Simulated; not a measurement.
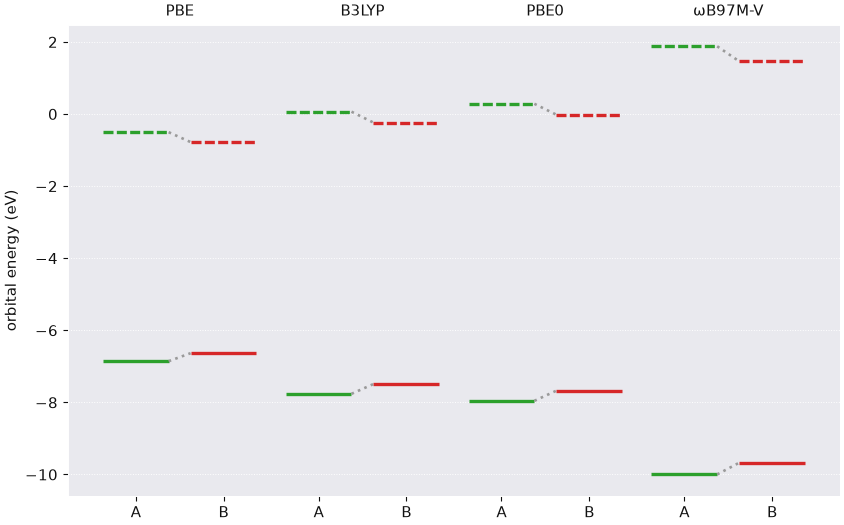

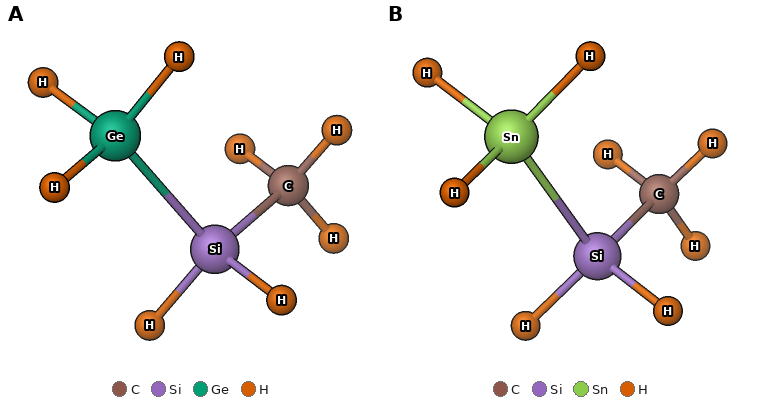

One change: A, CH₈GeSi (SMILES C[SiH2][GeH3]), becomes B, CH₈SiSn (SMILES C[SiH2][SnH3]). GeH₃ on Si is replaced by SnH₃. HOMO (solid) and LUMO (dashed) computed in def2-TZVPP at PBE0-D4/def2-TZVP geometries, both minima by their frequencies, gas phase. Empty levels above zero depend strongly on the basis.

What does the change do to HOMO and LUMO?

Answer. PBE: the HOMO rises by 0.22 eV, the LUMO falls by 0.27 eV, and the separation goes from 6.35 to 5.86 eV. B3LYP: the HOMO rises by 0.27 eV, the LUMO falls by 0.30 eV, and the separation goes from 7.83 to 7.25 eV. PBE0: the HOMO rises by 0.28 eV, the LUMO falls by 0.30 eV, and the separation goes from 8.24 to 7.66 eV. ωB97M-V: the HOMO rises by 0.32 eV, the LUMO falls by 0.41 eV, and the separation goes from 11.88 to 11.14 eV.

Do the functionals agree on the effect?

Answer. They agree on the direction for both levels; the HOMO shift lies between 0.22 and 0.32 eV and the LUMO shift between −0.41 and −0.27 eV, while the separations themselves differ by up to 5.5 eV between functionals.

Known limits of this run: core potentials past krypton; spin-orbit coupling is left out, and with Sn it can shift these values.
